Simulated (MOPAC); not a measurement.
# CH₂BrFO₂Si: frequency calculation (part 1 of 2)

System: CH₂BrFO₂Si, SMILES O=CO[SiH](F)Br.
Method: PM6-D3H4, closed shell, dispersion D3H4 (MOPAC 23.2.5).

The geometry was optimised with PM6-D3H4.

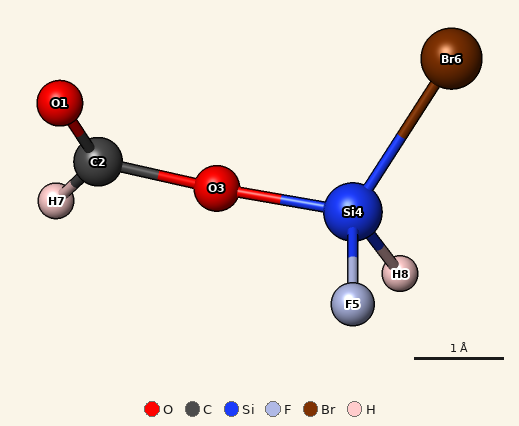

Figure 1. The structure as given in the input (ball-and-stick view, seen at a tilt; atoms are numbered from 1 in the order of the input). Bond lengths as drawn: Br–Si 2.12 Å, C–H 1.09 Å, C–O 1.20 to 1.38 Å, F–Si 1.57 Å, H–Si 1.44 Å and O–Si 1.61 Å.

The input (calc.mop):
```
PM6-D3H4 FORCE THERMO(298,398,100) AUX(PRECISION=9) THREADS=1
CH2BrFO2Si frequencies

O      1.300465 +1    -1.044955 +1     1.643146 +1
C      0.744584 +1    -1.418578 +1     0.652987 +1
O      0.009802 +1    -0.518190 +1    -0.083469 +1
Si    -0.605393 +1     0.811922 +1    -0.741629 +1
F      0.598757 +1     1.612282 +1    -1.351351 +1
Br    -1.768733 +1     1.999298 +1     0.566153 +1
H      0.682839 +1    -2.398719 +1     0.174902 +1
H     -1.362204 +1     0.331864 +1    -1.863950 +1
```

Run on 1 thread of Arm Neoverse N1, 16 GiB of memory available, shared host.

Launch command:
```bash
mopac calc.mop
```

Log:
```
MOPAC v23.2.5
PM6-D3H4 CALCULATION RESULTS

 *  PM6-D3H4   - CORRECT DISPERSION AND HYDROGEN BOND TERMS USING THE D3H4 METHOD
 *  FORCE      - FORCE CALCULATION SPECIFIED
 *  THREADS=1  - MULTI-THREADING NOT USED
 *  AUX        - OUTPUT AUXILIARY INFORMATION
 *  THERMO     - THERMODYNAMIC QUANTITIES TO BE CALCULATED
PM6-D3H4 FORCE THERMO(298,398,100) AUX(PRECISION=9) THREADS=1
 CH2BrFO2Si frequencies

   ATOM   CHEMICAL          X               Y               Z
  NUMBER   SYMBOL      (ANGSTROMS)     (ANGSTROMS)     (ANGSTROMS)

     1       O          1.30046500  *  -1.04495500  *   1.64314600  *
     2       C          0.74458400  *  -1.41857800  *   0.65298700  *
     3       O          0.00980200  *  -0.51819000  *  -0.08346900  *
     4      Si         -0.60539300  *   0.81192200  *  -0.74162900  *
     5       F          0.59875700  *   1.61228200  *  -1.35135100  *
     6      Br         -1.76873300  *   1.99929800  *   0.56615300  *
     7       H          0.68283900  *  -2.39871900  *   0.17490200  *
     8       H         -1.36220400  *   0.33186400  *  -1.86395000  *

          CARTESIAN COORDINATES

    NO.       ATOM           X           Y           Z

     1         O          1.3005     -1.0450      1.6431
     2         C          0.7446     -1.4186      0.6530
     3         O          0.0098     -0.5182     -0.0835
     4        Si         -0.6054      0.8119     -0.7416
     5         F          0.5988      1.6123     -1.3514
     6        Br         -1.7687      1.9993      0.5662
     7         H          0.6828     -2.3987      0.1749
     8         H         -1.3622      0.3319     -1.8639

           Empirical Formula: C H2 O2 Si F Br  =     8 atoms

      MOLECULAR POINT GROUP   :   C1

      RHF CALCULATION, NO. OF DOUBLY OCCUPIED LEVELS = 18

          HEAT OF FORMATION =    -229.885083 KCALS/MOLE

          CARTESIAN COORDINATE DERIVATIVES

   NUMBER  ATOM         X            Y            Z

     1       O      0.004495    -0.001564    -0.007666
     2       C      0.001667    -0.004804     0.019269
     3       O      0.000706    -0.002611    -0.004171
     4      Si      0.000213     0.001866     0.003301
     5       F      0.002560    -0.001584    -0.005025
     6      Br     -0.000663     0.000844    -0.000473
     7       H     -0.007151     0.007532    -0.006957
     8       H     -0.001826     0.000320     0.001723

 DIPOLE           X         Y         Z       TOTAL
 POINT-CHG.     3.387    -2.556    -1.105     4.385
 HYBRID        -1.356     0.523     0.182     1.465
 SUM            2.031    -2.034    -0.923     3.019

          GRADIENT NORM =   0.02676

          MOLECULAR WEIGHT =  173.01

          ROTATIONAL CONSTANTS IN CM(-1)

          A =    0.09960572   B =    0.03503097   C =    0.02863907

           PRINCIPAL MOMENTS OF INERTIA IN UNITS OF 10**(-40)*GRAM-CM**2

          A =      281.0356   B =      799.0858   C =      977.4325

          ORIENTATION OF MOLECULE IN FORCE CALCULATION

    NO.       ATOM         X         Y         Z

     1          O      -1.5074   -2.7872    0.3675
     2          C      -0.3120   -2.7872    0.3675
     3          O       0.3583   -1.5857    0.3675
     4         Si       0.7738   -0.0411    0.5176
     5          F       0.4687    0.3661    2.0020
     6         Br      -0.1396    1.2680   -0.8700
     7          H       0.4191   -3.5987    0.3582
     8          H       2.2054   -0.0488    0.4021

    FIRST DERIVATIVES WILL BE USED IN THE CALCULATION OF SECOND DERIVATIVES

          ESTIMATED TIME TO COMPLETE CALCULATION =        0.75 SECONDS

    FOR POINT-GROUP C1   THERE ARE   1 UNIQUE SYMMETRY FUNCTIONS.

 STEP:   1 TIME =     0.02 SECS, INTEGRAL =      0.02 TIME LEFT: 172799.97
 STEP:   2 TIME =     0.01 SECS, INTEGRAL =      0.02 TIME LEFT: 172799.96
 STEP:   3 TIME =     0.01 SECS, INTEGRAL =      0.03 TIME LEFT: 172799.95
 STEP:   4 TIME =     0.01 SECS, INTEGRAL =      0.04 TIME LEFT: 172799.95
 STEP:   5 TIME =     0.02 SECS, INTEGRAL =      0.05 TIME LEFT: 172799.93
 STEP:   6 TIME =     0.02 SECS, INTEGRAL =      0.07 TIME LEFT: 172799.91
 STEP:   7 TIME =     0.02 SECS, INTEGRAL =      0.09 TIME LEFT: 172799.90
 STEP:   8 TIME =     0.02 SECS, INTEGRAL =      0.10 TIME LEFT: 172799.88
 STEP:   9 TIME =     0.02 SECS, INTEGRAL =      0.12 TIME LEFT: 172799.87
 STEP:  10 TIME =     0.02 SECS, INTEGRAL =      0.13 TIME LEFT: 172799.85
 STEP:  11 TIME =     0.02 SECS, INTEGRAL =      0.15 TIME LEFT: 172799.84
 STEP:  12 TIME =     0.02 SECS, INTEGRAL =      0.16 TIME LEFT: 172799.82
 STEP:  13 TIME =     0.02 SECS, INTEGRAL =      0.18 TIME LEFT: 172799.80
 STEP:  14 TIME =     0.02 SECS, INTEGRAL =      0.20 TIME LEFT: 172799.79
 STEP:  15 TIME =     0.02 SECS, INTEGRAL =      0.21 TIME LEFT: 172799.77
 STEP:  16 TIME =     0.02 SECS, INTEGRAL =      0.23 TIME LEFT: 172799.76
 STEP:  17 TIME =     0.02 SECS, INTEGRAL =      0.24 TIME LEFT: 172799.74
 STEP:  18 TIME =     0.01 SECS, INTEGRAL =      0.25 TIME LEFT: 172799.73
 STEP:  19 TIME =     0.01 SECS, INTEGRAL =      0.26 TIME LEFT: 172799.73
 STEP:  20 TIME =     0.02 SECS, INTEGRAL =      0.27 TIME LEFT: 172799.71
 STEP:  21 TIME =     0.02 SECS, INTEGRAL =      0.29 TIME LEFT: 172799.70
 STEP:  22 TIME =     0.02 SECS, INTEGRAL =      0.30 TIME LEFT: 172799.68
 STEP:  23 TIME =     0.02 SECS, INTEGRAL =      0.32 TIME LEFT: 172799.66
 STEP:  24 TIME =     0.01 SECS, INTEGRAL =      0.33 TIME LEFT: 172799.66

(To convert to Hartree/Bohr^2, multiply by (10^(-21) x N x a0^2)/(4.184 x 627.51) =  0.0642)

           FORCE MATRIX IN MILLIDYNES/ANGSTROM

                  O  1       C  2       O  3      Si  4       F  5      Br  6
 ------------------------------------------------------------------------------
     O    1  14.622679
     C    2  12.576741  16.381492
     O    3   2.415810   3.032001   7.975945
    Si    4   0.262962   1.384040   2.740861   8.398268
     F    5   0.033773   0.082812   0.186626   3.303859   3.460794
    Br    6   0.046520   0.119294   0.274351   1.623484   0.325077   2.090645
     H    7   0.808704   3.182613   0.792265   0.106868   0.009956   0.011636
     H    8   0.042570   0.047263   0.128368   2.715528   0.214257   0.172085

                  H  7       H  8
 ------------------------------
     H    7   4.015843
     H    8   0.004794   2.747791

          HEAT OF FORMATION =    -229.885083 KCALS/MOLE

          ZERO POINT ENERGY      21.099 KCAL/MOL

           NORMAL COORDINATE ANALYSIS (Total motion = 1 Angstrom)

   Root No.       1         2         3         4         5         6         7         8

                 1 A       2 A       3 A       4 A       5 A       6 A       7 A       8 A

                  38.8      72.2     108.4     200.9     243.8     286.0     363.7     531.0

           1    0.0239   -0.0120    0.0068   -0.0103    0.0098   -0.0105   -0.0467   -0.0960
           2   -0.0617    0.1745    0.0757    0.0231    0.0406   -0.0406   -0.0581   -0.1211
           3    0.2299    0.0307   -0.0076    0.0031    0.0027    0.0045   -0.0028   -0.0008
           4    0.0237   -0.0111    0.0075   -0.0097    0.0112   -0.0122   -0.0487   -0.0893
           5   -0.0268    0.0606    0.0025   -0.0820   -0.0518    0.0500   -0.0423    0.0182
           6   -0.0637   -0.1086    0.1525   -0.0303   -0.0484   -0.0375    0.0101   -0.0022
           7   -0.0089    0.1009    0.0756    0.0921    0.0845   -0.0757    0.0067    0.1103
           8   -0.0082   -0.0029   -0.0351   -0.1348   -0.0934    0.0809   -0.0539   -0.0713
           9   -0.0913   -0.0294   -0.0327    0.0507    0.2130    0.1830   -0.0456   -0.0053
          10   -0.0313    0.0356    0.0137    0.0064   -0.0689    0.1262    0.1726    0.0122
          11   -0.0093    0.0190   -0.0107   -0.0840   -0.0249    0.0238   -0.0709    0.1059
          12   -0.0095    0.0325   -0.0425   -0.0532    0.0116   -0.0626    0.1099   -0.0268
          13   -0.1010   -0.0451   -0.0711   -0.0813    0.0566   -0.0848   -0.0268    0.0031
          14   -0.0624   -0.0142   -0.1075    0.2024   -0.0826   -0.0822    0.0321    0.0012
          15   -0.0112    0.0242   -0.0315   -0.1482    0.0483   -0.0907    0.0678    0.0228
          16    0.0282   -0.0173   -0.0053    0.0030   -0.0083   -0.0073   -0.0405    0.0068
          17    0.0361   -0.0478    0.0208    0.0191    0.0479   -0.0058    0.0478   -0.0059
          18   -0.0087    0.0016    0.0022    0.0494   -0.0473    0.0146   -0.0504    0.0061
          19    0.0449   -0.0885   -0.0395   -0.0781   -0.0448    0.0407   -0.0548   -0.1190
          20   -0.0046   -0.0063   -0.0424   -0.1418   -0.0981    0.0977   -0.0507   -0.0234
          21   -0.3319   -0.2965    0.4288   -0.1125   -0.2647   -0.2168    0.0544   -0.0070
          22   -0.0259    0.0401    0.0172    0.0088   -0.0754    0.1285    0.1769    0.0189
          23    0.0069    0.0881    0.0452   -0.0989    0.0059    0.0098   -0.0875    0.3556
          24    0.0546    0.0824   -0.0047   -0.0240   -0.0653   -0.0165    0.2521   -0.0329

   Root No.       9        10        11        12        13        14        15        16

                 9 A      10 A      11 A      12 A      13 A      14 A      15 A      16 A

                 671.2     703.9     814.6     847.9     953.0    1080.9    1211.6    1808.4

           1    0.0115    0.0222    0.0020    0.0002   -0.0009    0.0573   -0.0159   -0.2898
           2    0.0198    0.0568    0.0095   -0.0145    0.0001   -0.0087    0.0220    0.0027
           3    0.0010    0.0002    0.0010    0.0021    0.0449    0.0010    0.0002    0.0001
           4    0.0103    0.0210    0.0055   -0.0035   -0.0016    0.0940   -0.0135    0.3601
           5   -0.0360   -0.1350   -0.0392    0.0745   -0.0049    0.2447    0.0157   -0.0052
           6   -0.0037   -0.0015   -0.0034   -0.0047   -0.1613   -0.0037   -0.0004   -0.0001
           7   -0.0228   -0.0892   -0.0073    0.0135    0.0012   -0.1180   -0.0184    0.0064
           8   -0.0124   -0.0434   -0.0268    0.0334    0.0015   -0.1990   -0.0852    0.0238
           9    0.0006   -0.0034    0.0031    0.0123    0.0287   -0.0035   -0.0020    0.0007
          10    0.0334    0.0186    0.0005   -0.0122    0.0006    0.0079    0.0026    0.0004
          11   -0.0043    0.0370    0.0516   -0.0788    0.0023    0.0168    0.0096   -0.0066
          12   -0.0930   -0.0058   -0.0498   -0.0648    0.0032    0.0060    0.0020   -0.0004
          13   -0.0558    0.0066    0.0076    0.0054   -0.0002   -0.0008    0.0000   -0.0005
          14    0.0415    0.0019    0.0014    0.0211   -0.0007    0.0009   -0.0002    0.0006
          15    0.1674    0.0004    0.0313    0.0600   -0.0021   -0.0014   -0.0009    0.0007
          16    0.0022    0.0017   -0.0022   -0.0000    0.0000   -0.0004   -0.0000   -0.0002
          17   -0.0019   -0.0005   -0.0023    0.0012   -0.0000    0.0009    0.0001    0.0002
          18    0.0004    0.0013    0.0025    0.0007   -0.0001   -0.0007   -0.0000   -0.0002
          19    0.0043   -0.0020   -0.0210    0.0326    0.0042   -0.3400    0.6291    0.2212
          20   -0.0358   -0.1334   -0.0575    0.0949   -0.0085   -0.1949    0.5575   -0.2125
          21   -0.0126   -0.0037    0.0038    0.0202    0.7333    0.0210    0.0053   -0.0015
          22   -0.0018    0.0340    0.0535    0.0317   -0.0023    0.0089    0.0052   -0.0027
          23   -0.1657    0.5035   -0.4846    0.4201   -0.0068    0.0185   -0.0104    0.0103
          24   -0.5687    0.1204    0.5741    0.4304   -0.0242   -0.0264   -0.0062   -0.0003

   Root No.      17        18

                17 A      18 A

                2171.4    2651.1

           1   -0.0002   -0.0062
           2   -0.0000   -0.0020
           3   -0.0000   -0.0000
           4    0.0003    0.0580
           5    0.0000   -0.0485
           6   -0.0001   -0.0006
           7    0.0002    0.0002
           8    0.0013   -0.0047
           9    0.0001   -0.0000
          10   -0.0340   -0.0000
          11   -0.0009   -0.0004
          12    0.0039   -0.0000
          13   -0.0000   -0.0000
          14   -0.0002    0.0001
          15   -0.0007    0.0001
          16   -0.0002   -0.0000
          17    0.0002    0.0000
          18   -0.0002   -0.0000
          19   -0.0009   -0.5950
          20   -0.0014    0.6917
          21    0.0004    0.0078
          22    0.9579    0.0003
          23   -0.0054    0.0001
          24   -0.0796   -0.0001

           MASS-WEIGHTED COORDINATE ANALYSIS (NORMAL COORDINATES)

   Root No.       1         2         3         4         5         6         7         8

                 1 A       2 A       3 A       4 A       5 A       6 A       7 A       8 A

                  38.8      72.2     108.4     200.9     243.8     286.0     363.7     531.0

           1    0.0731   -0.0420    0.0258   -0.0263    0.0283   -0.0303   -0.1236   -0.3421
           2   -0.1888    0.6082    0.2856    0.0591    0.1173   -0.1177   -0.1535   -0.4314
           3    0.7035    0.1070   -0.0288    0.0079    0.0077    0.0130   -0.0075   -0.0028
           4    0.0629   -0.0334    0.0246   -0.0214    0.0281   -0.0306   -0.1117   -0.2755
           5   -0.0710    0.1831    0.0083   -0.1818   -0.1296    0.1257   -0.0968    0.0562
           6   -0.1689   -0.3278    0.4986   -0.0671   -0.1211   -0.0942    0.0232   -0.0069
           7   -0.0272    0.3515    0.2854    0.2356    0.2440   -0.2195    0.0177    0.3929
           8   -0.0250   -0.0101   -0.1324   -0.3447   -0.2698    0.2346   -0.1425   -0.2539
           9   -0.2794   -0.1024   -0.1234    0.1296    0.6150    0.5305   -0.1207   -0.0191
          10   -0.1268    0.1644    0.0685    0.0216   -0.2634    0.4849    0.6049    0.0574
          11   -0.0377    0.0878   -0.0536   -0.2846   -0.0953    0.0916   -0.2484    0.4997
          12   -0.0385    0.1502   -0.2123   -0.1802    0.0442   -0.2403    0.3852   -0.1265
          13   -0.3368   -0.1713   -0.2926   -0.2266    0.1782   -0.2678   -0.0772    0.0118
          14   -0.2082   -0.0539   -0.4420    0.5642   -0.2599   -0.2596    0.0925    0.0045
          15   -0.0373    0.0921   -0.1294   -0.4130    0.1519   -0.2865    0.1954    0.0884
          16    0.1928   -0.1347   -0.0443    0.0174   -0.0537   -0.0471   -0.2394    0.0543
          17    0.2469   -0.3724    0.1753    0.1092    0.3092   -0.0375    0.2824   -0.0470
          18   -0.0593    0.0121    0.0186    0.2826   -0.3051    0.0946   -0.2981    0.0484
          19    0.0345   -0.0774   -0.0374   -0.0501   -0.0325    0.0296   -0.0364   -0.1064
          20   -0.0036   -0.0055   -0.0402   -0.0910   -0.0711    0.0711   -0.0337   -0.0209
          21   -0.2549   -0.2594    0.4062   -0.0722   -0.1918   -0.1578    0.0361   -0.0063
          22   -0.0199    0.0350    0.0162    0.0057   -0.0547    0.0935    0.1174    0.0169
          23    0.0053    0.0771    0.0428   -0.0635    0.0043    0.0071   -0.0581    0.3179
          24    0.0419    0.0721   -0.0044   -0.0154   -0.0473   -0.0120    0.1674   -0.0294

   Root No.       9        10        11        12        13        14        15        16

                 9 A      10 A      11 A      12 A      13 A      14 A      15 A      16 A

                 671.2     703.9     814.6     847.9     953.0    1080.9    1211.6    1808.4
```

Cost: the MOPAC run behind this (8 atoms in its input) took 0.42 s on one thread of Arm Neoverse N1. The machine was shared with other jobs, which can slow a run.
